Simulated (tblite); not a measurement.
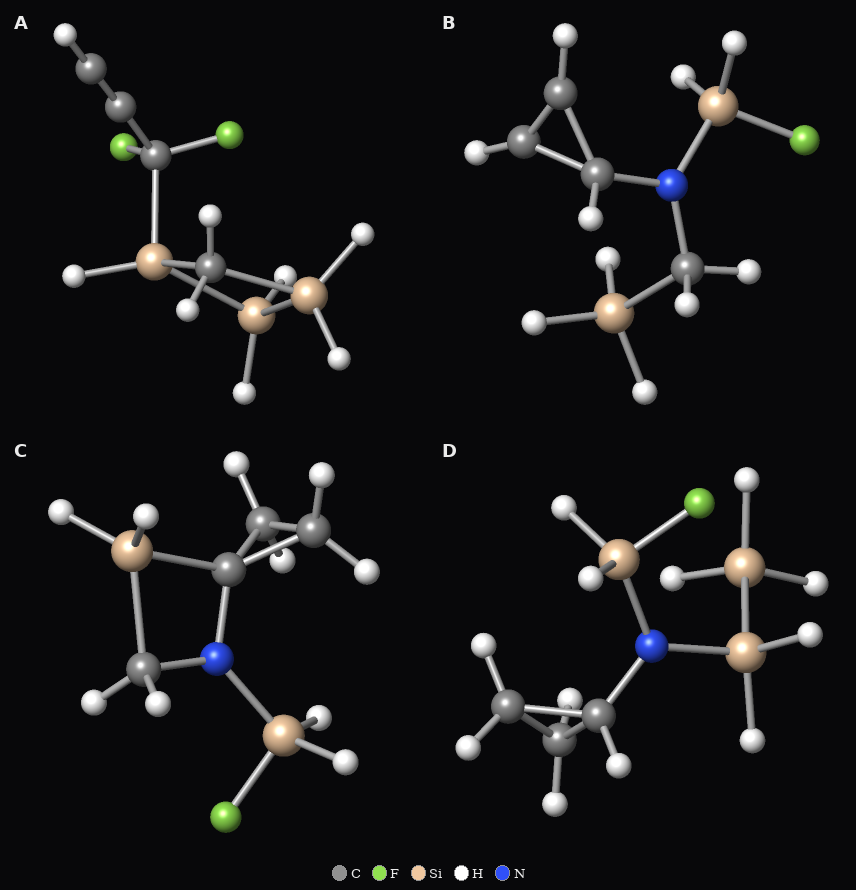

(Drawn from a calculation with tblite.)

Which panel belongs to which SMILES?
(1) F[SiH2]N1C[SiH2]C12CC2
(2) C#CC(F)(F)[Si@@H]1C[SiH2][SiH2]1
(3) F[SiH2]N([SiH2][SiH3])C1CC1
(4) F[SiH2]N(C[SiH3])C1C=C1

A is (2), B is (4), C is (1), D is (3).

Run times: 4 timed runs behind this (inputs of 17 to 20 atoms) took 0.78 to 1.1 s of wall time each, on one thread of Arm Neoverse V1 or Arm Neoverse V2. The hosts were shared with other jobs.
